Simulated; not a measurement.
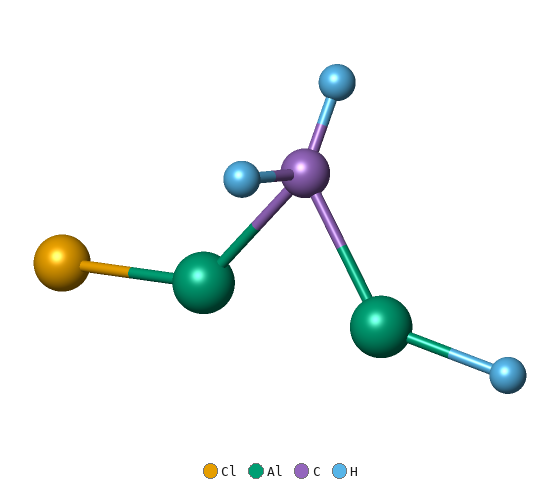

Harmonic vibrations computed with RKS PBE0-D4/def2-TZVP at a stationary point of the same level.

Is this a minimum or a saddle point?

A minimum: no imaginary frequency, and the lowest mode lies at 75 cm⁻¹.

How many vibrational modes are there, and where do they lie?

15 modes: 75, 129, 260, 307, 429, 465, 557, 588, 608, 746, 827, 1310, 1894, 2821, 3129 cm⁻¹.

The PBE0-D4/def2-TZVP vibrational analysis behind this (7 atoms in its input) needed 87 s of wall time on 2 threads of Arm Neoverse V2. The host was shared, and the program was a development build.
